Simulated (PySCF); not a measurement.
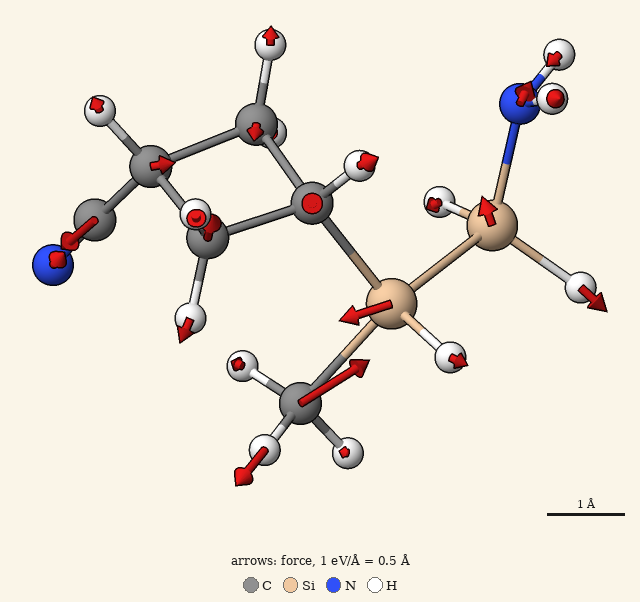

Starting geometry of C$_{6}$H$_{14}$N$_{2}$Si$_{2}$ with the computed forces as red arrows. A ball-and-stick model, seen from a free direction.

The start comes from GFN2-xTB. Its atoms were then displaced at random by about 0.01 Å.

Computed with PBE0-D3(BJ)/def2-SVP geometry optimisation, gas phase in PySCF. 

Is this structure relaxed? If not, where do the atoms go?

Answer. It isn't relaxed: the largest force vector, on a C atom, is 2.40 eV/Å. The final displacements have little in common with the starting forces (cosine between the two patterns 0.00). After 19 geometry steps the energy has fallen by 6.27 kcal/mol. The atom that moves furthest after the best rigid fit is an H atom (1.03 Å). Largest moves by element: H 1.03 Å, N 1.01 Å, C 0.65 Å, Si 0.21 Å. Some distances before and after: H–Si 1.455 → 1.507 Å, C–H 1.055 → 1.101 Å, C–Si 1.927 → 1.882 Å, C–C 1.426 → 1.452 Å. Bond angles that change, for instance: Si–Si–H 114.3° → 108.9°, Si–Si–H 115.4° → 110.2°, N–Si–H 102.2° → 106.9°. Among other motions, torsion angles change about Si–Si by about 25°, C–Si by about 20°. Cost: 17 min on 1 thread of Arm Neoverse N1 (shared host).
